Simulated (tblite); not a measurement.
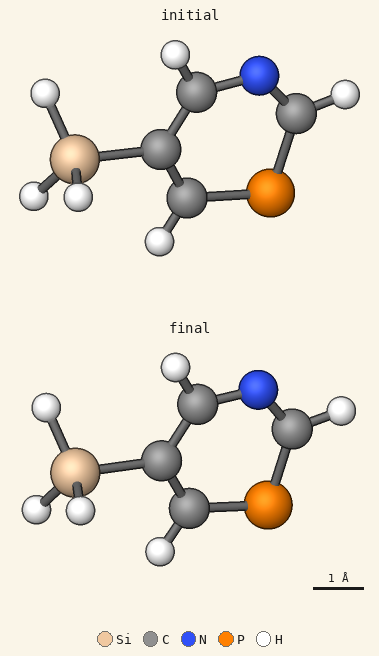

The structure of C4H6NPSi before (top) and after (bottom) a relaxation, at one scale.

Style: ball-and-stick. Shown at a tilt.

Computed with GFN2-xTB geometry optimisation, gas phase (tblite 0.8.0). 

Question: What changed between the two?

Answer: The energy falls by 35.2 kJ/mol in 30 geometry steps. An H atom moves most after the best rigid fit: 0.10 Å. Largest moves by element: H 0.10 Å, C 0.10 Å, P 0.07 Å, N 0.03 Å, Si 0.01 Å. Some distances before and after: C–P 1.844 → 1.738 Å, C–P 1.831 → 1.747 Å, C–N 1.369 → 1.319 Å, C–N 1.336 → 1.310 Å. Bond angles that change, for instance: C–C–H 121.5° → 118.2°, N–C–P 125.2° → 128.1°, N–C–H 111.7° → 114.2°. Cost: 0.19 s on 1 thread of Arm Neoverse V1, with other jobs on the host.
